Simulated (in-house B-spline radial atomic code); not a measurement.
# At⁶⁺: RPA and GW calculation

System: At⁶⁺, configuration [Xe] 4f14 5d10 6s1.
Method: RPA, second-order and SOSEX correlation energies and G0W0 (contour deformation) on a scalar-relativistic (spin-free one-electron X2C) mean field, all electrons, B-spline basis (in-house B-spline radial atomic code).

Input:
```
Z = 85
electrons = 79.0
configuration = [Xe] 4f14 5d10 6s1
hamiltonian = x2c
method = pbeh
lmax = 9
exact_exchange_fraction = 0.0
rms_radius = 5.539118752509976
spin_polarised = True
box_radius = 9.29
intervals = 66
ion_configuration = [Xe] 4f14 5d10
```

Launched within a batch (the task file carries these settings):
```bash
python <driver script> task.json out
```

The program writes its results to a structured record and prints no log; tables and figures of this report are taken from that record.

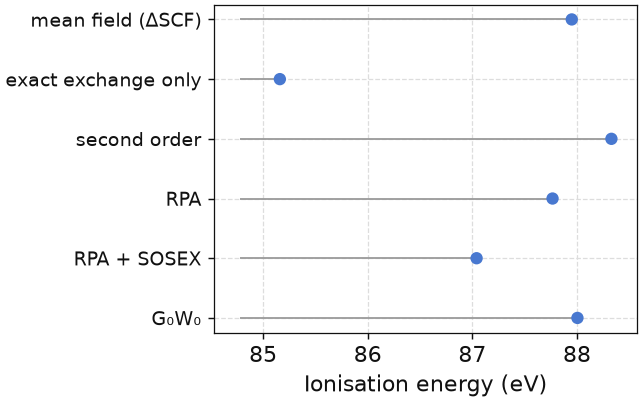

Figure 1. Ionisation energy of At⁶⁺ ([Xe] 4f¹⁴ 5d¹⁰ 6s → [Xe] 4f¹⁴ 5d¹⁰). All-electron spherical atom, scalar X2C, PBE start, no spin-orbit coupling, Breit or QED terms; computed with a B-spline radial code. Differences of total energies, each species on its own start, beside the G₀W₀ level.

| Method | Ionisation energy (eV) |
| --- | --- |
| mean field (ΔSCF) | 87.95 |
| exact exchange only | 85.16 |
| second order | 88.33 |
| RPA | 87.77 |
| RPA + SOSEX | 87.04 |
| G₀W₀ | 88.00 |

The values run from 85.16 eV (exact exchange only) to 88.33 eV (second order).

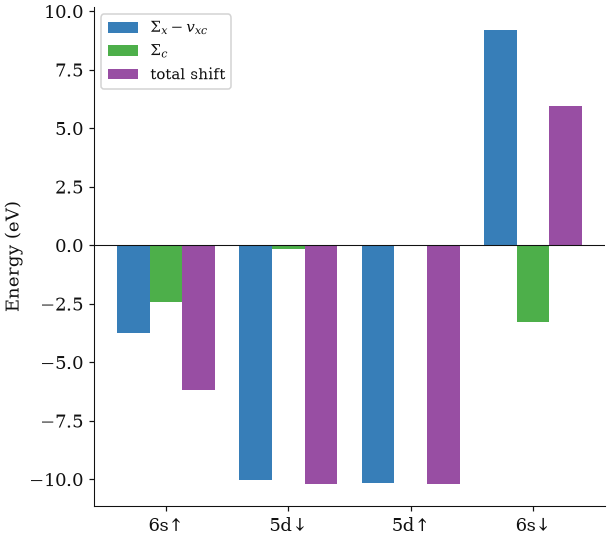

Figure 2. Parts of the G₀W₀ correction to each level for At⁶⁺ ([Xe] 4f¹⁴ 5d¹⁰ 6s). The quasi-particle equation is solved at full frequency; levels of low quasi-particle weight Z are left out. Σ columns are in eV, and Σc holds an estimate for the angular momenta beyond the basis. G₀W₀ moves the highest occupied level, 6s↑, from −81.83 to −88.00 eV (renormalisation factor Z = 0.97). The empty level 6s↓ goes from −80.65 to −74.71 eV.

| Level | Mean field (eV) | Σx − vxc (eV) | Σc (eV) | Z | G₀W₀ (eV) |
| --- | --- | --- | --- | --- | --- |
| 6s↑ | −81.83 | −3.74 | −2.43 | 0.97 | −88.00 |
| 5d↓ | −107.84 | −10.03 | −0.16 | 0.96 | −118.04 |
| 5d↑ | −108.29 | −10.17 | −0.02 | 0.91 | −118.48 |
| 6s↓ | −80.65 | 9.21 | −3.27 | 0.96 | −74.71 |

Results in brief:

- outcome: converged
- mean-field total energy: −22865.99317 hartree
- total energy with exact exchange alone: −22859.63538 hartree
- exact exchange energy: −412.74530 hartree
- RPA correlation, extrapolated in the angular momentum of the empty orbitals: −7.23868 hartree
- RPA correlation, as summed: −7.03692 hartree
- direct second-order term: −8.15144 hartree
- second-order exchange term: 2.01787 hartree
- SOSEX term: 1.91163 hartree
- hardware: 1 thread of Arm Neoverse N1, 90 GiB of memory available, shared host
- wall time: 22 s

Remarks:

Caveats: spin-orbit coupling, Breit and QED terms are absent.
